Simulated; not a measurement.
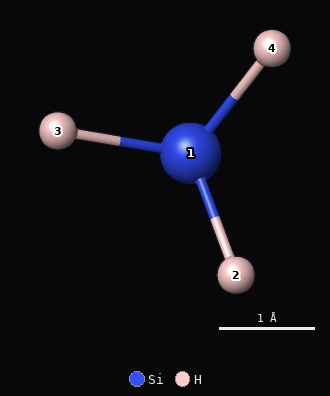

Fig. 1: The starting structure (ball-and-stick view, seen on its broad side; atoms are numbered from 1 in the order of the input). Bond lengths as drawn: H–Si 1.49 Å.

Geometry relaxation, with input and output: SiH3

The run: geometry relaxation of SiH3, multiplicity 2. Method and program: B3LYP/def2-SVP, UKS.

Figures and captions count atoms from 1; the log counts them from 0 in places.

Log:
```
The last accepted step is kept in runs//last_step.txt (removed where the run ends without a failure and the disk answers)
Functional definition: B3LYP
  name "B3LYP"
  parameter a0 = 0.2
  parameter ax = 0.72
  parameter ac = 0.81
  exchange = (1 - a0 - ax)*slater_x + ax*b88_x + a0*exact_x
  correlation = (1 - ac)*vwn_rpa_c + ac*lyp_c
338 factors; integrals over basis functions are off by at most 1.6e-4 eV
mean field evaluation 1: about -7922.4649 eV, gradient 6.2e0 eV
mean field evaluation 2: about -7922.7654 eV, gradient 2.3e0 eV
mean field evaluation 4: about -7922.8140 eV, gradient 6.3e-2 eV
mean field evaluation 8: about -7922.8138 eV, gradient 8.0e-4 eV
mean field -7922.81379705 eV, -291.1580367657 hartree, gradient 2.0e-5 eV, S^2 0.751345; 0 other end points of the search recorded, 0 dependent functions left out
the calculation of the forces begins
reference -7922.81397959 eV, -291.1580434736 hartree; 9, 8 occupied and 24, 25 virtual orbitals, 338 factors
relax step   1: F+E_penalty+E_count = -7922.81379705 eV  Δ(F+E_penalty+E_count) = +0.000e0 eV  max|allowed force component| = 1.977e-1 eV/Å  Δτ_max = 0.0000 Å  (20 SCF iters, accepted)
these checks for a lower state are left out or cut short: starts, cluster_reference, orbital_swaps, neighbouring_geometries, increment
338 factors; integrals over basis functions are off by at most 1.6e-4 eV
mean field evaluation 16: about -7922.8263 eV, gradient 2.0e-5 eV
mean field -7922.82631678 eV, -291.1584968572 hartree, gradient 2.0e-5 eV, S^2 0.751557; 0 other end points of the search recorded, 0 dependent functions left out
the calculation of the forces begins
reference -7922.82649836 eV, -291.1585035300 hartree; 9, 8 occupied and 24, 25 virtual orbitals, 338 factors
relax step   2: F+E_penalty+E_count = -7922.82631678 eV  Δ(F+E_penalty+E_count) = -1.252e-2 eV  max|allowed force component| = 6.152e-2 eV/Å  Δτ_max = 0.0552 Å  (21 SCF iters, accepted)
these checks for a lower state are left out or cut short: starts, cluster_reference, orbital_swaps, neighbouring_geometries, increment
338 factors; integrals over basis functions are off by at most 1.6e-4 eV
mean field -7922.82765019 eV, -291.1585458592 hartree, gradient 9.1e-6 eV, S^2 0.751496; 0 other end points of the search recorded, 0 dependent functions left out
the calculation of the forces begins
reference -7922.82783200 eV, -291.1585525406 hartree; 9, 8 occupied and 24, 25 virtual orbitals, 338 factors
relax step   3: F+E_penalty+E_count = -7922.82765019 eV  Δ(F+E_penalty+E_count) = -1.333e-3 eV  max|allowed force component| = 3.800e-3 eV/Å  Δτ_max = 0.0130 Å  (21 SCF iters, accepted)
338 factors; integrals over basis functions are off by at most 1.6e-4 eV
mean field evaluation 32: about -7922.8277 eV, gradient 9.7e-4 eV
```

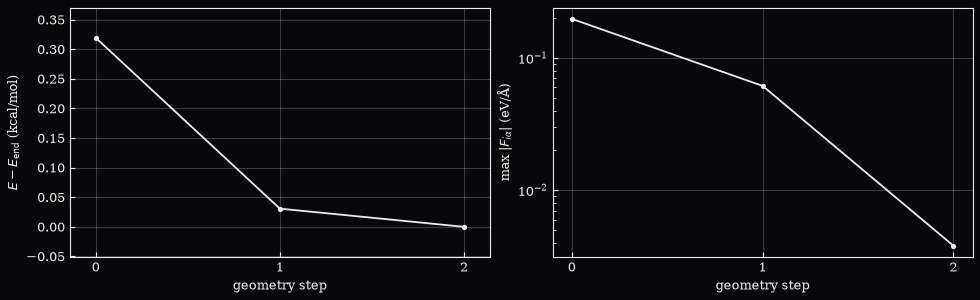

Fig. 2: Progress of the relaxation, step by step (the first geometry is step 0 here and step 1 in the log).

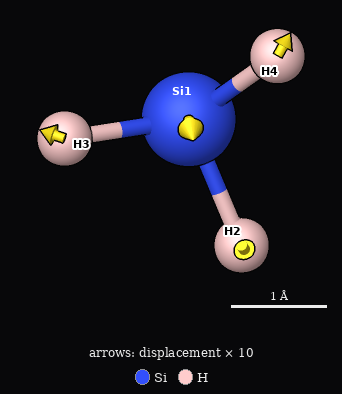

Fig. 3: The starting structure with the displacements as yellow arrows, magnified 10 times (ball-and-stick view, seen at a tilt). The two geometries are laid on each other by the best rigid fit. After 2 geometry steps the energy has fallen by 0.32 kcal/mol. The largest force component goes from 0.2 to 0.0038 eV/Å. Si1 moves most after the best rigid fit: 0.042 Å. Largest moves by element: Si 0.042 Å, H 0.030 Å. Distances before and after: Si1–H2 1.487 → 1.493 Å. Among the angles that change: H2–Si1–H3 108.8° → 111.1°. (Atoms are counted from 1 in the order of the input.)

```
mean field -7922.82765019 eV, -291.1585458592 hartree, gradient 9.1e-6 eV, S^2 0.751496; 1 other end points of the search recorded, 0 dependent functions left out
the calculation of the forces begins
reference -7922.82783200 eV, -291.1585525406 hartree; 9, 8 occupied and 24, 25 virtual orbitals, 338 factors
Total energy: -7922.82783200 eV, -291.1585525406 hartree
Atom 0 at    -0.642243     0.125501    -1.188796 Å, force    -0.000700     0.000251    -0.001259 eV/Å
Atom 1 at    -2.086141     0.357198    -0.887407 Å, force     0.003800    -0.000594    -0.001609 eV/Å
Atom 2 at    -0.450665    -1.137367    -1.961975 Å, force    -0.000953     0.003694     0.001479 eV/Å
Atom 3 at    -0.049851     1.291568    -1.909022 Å, force    -0.002147    -0.003351     0.001389 eV/Å
Dipole moment:     0.006886    -0.001409     0.012436 e Å
```

Trajectory as extended XYZ (Å, eV, eV/Å), 3 frames, from step=1 to step=3:
```
4
Properties=species:S:1:pos:R:3:forces:R:3 step=1 energy=-7922.81380
Si   -0.6219    0.1213   -1.1521   -0.1096   0.0234  -0.1977
H    -2.0704    0.3552   -0.9125   -0.1313   0.0179   0.1618
H    -0.4650   -1.1120   -1.9673    0.0929  -0.1869   0.0141
H    -0.0716    1.2724   -1.9153    0.1479   0.1457   0.0218
4
Properties=species:S:1:pos:R:3:forces:R:3 step=2 energy=-7922.82632
Si   -0.6485    0.1268   -1.2001    0.0304  -0.0061   0.0549
H    -2.0907    0.3578   -0.8798    0.0457  -0.0064  -0.0502
H    -0.4463   -1.1449   -1.9602   -0.0289   0.0615  -0.0012
H    -0.0433    1.2972   -1.9070   -0.0473  -0.0491  -0.0035
4
Properties=species:S:1:pos:R:3:forces:R:3 step=3 energy=-7922.82765
Si   -0.6422    0.1255   -1.1888   -0.0007   0.0003  -0.0013
H    -2.0861    0.3572   -0.8874    0.0038  -0.0006  -0.0016
H    -0.4507   -1.1374   -1.9620   -0.0010   0.0037   0.0015
H    -0.0499    1.2916   -1.9090   -0.0021  -0.0034   0.0014
```

The run was set up as follows.

The input:
```yaml
crystal:
  periodic: [false, false, false]
  atoms:
    - {symbol: Si, position_ang: [-0.621900, 0.121300, -1.152100]}
    - {symbol: H, position_ang: [-2.070400, 0.355200, -0.912500]}
    - {symbol: H, position_ang: [-0.465000, -1.112000, -1.967300]}
    - {symbol: H, position_ang: [-0.071600, 1.272400, -1.915300]}
basis:
  gaussian: {orbitals: def2-SVP}
magnetization: {spin_polarized: true, initial_magnetization: 1}
hamiltonian: {xc: {name: B3LYP}}
relax: {}
```

Launched with:
```bash
dft run molecule.yaml --threads 1 --pin off --max-ram 3480MiB --events-out events.jsonl --progress --plain --runs-dir runs
```

Summary:

| quantity | value |
| --- | --- |
| outcome | converged |
| total energy | −291.158553 hartree |
| basis functions | 33 |
| largest force | 0.004 eV/Å |
| ⟨S²⟩ | 0.751 |
| SCF solution under orbital rotations | stable |
| dipole moment | 0.07 D |
| hardware | 1 thread of Intel Xeon (Granite Rapids), 96 GiB of memory available, shared host |
| wall time | 1.4 s |
| peak memory | 0.11 GiB |
